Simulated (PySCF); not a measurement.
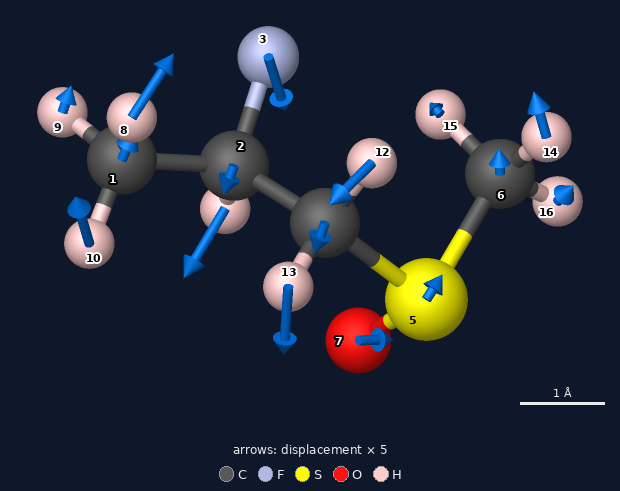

This is a relaxation of C₄H₉FOS. The starting structure is drawn; blue arrows show the displacements, 5 times their true length. The two geometries are superimposed by the best rigid fit.

The picture is a ball-and-stick view, seen at a tilt.

The start comes from GFN2-xTB.

The calculation used PBE0-D3(BJ)/def2-SVP geometry optimisation, gas phase in PySCF 2.14.0, density-fitted response routines. 

### What did the optimiser do to the structure, and how much energy did it gain?

The largest moves after the best rigid fit, 0.20 Å, are those of F and H atoms. Largest moves by element: H 0.20 Å, F 0.20 Å, O 0.11 Å, C 0.09 Å, S 0.07 Å. Some distances before and after: O–S 1.464 → 1.506 Å, C–S 1.874 → 1.841 Å, C–S 1.844 → 1.813 Å, C–H 1.084 → 1.100 Å. Bond angles that change, for instance: C–S–C 96.4° → 99.2°, S–C–H 107.2° → 105.1°. The energy falls by 12.1 kJ/mol in 7 geometry steps. The largest force component goes from 2.3 to 0.0049 eV/Å. The run took roughly 120 core-seconds on a shared host.
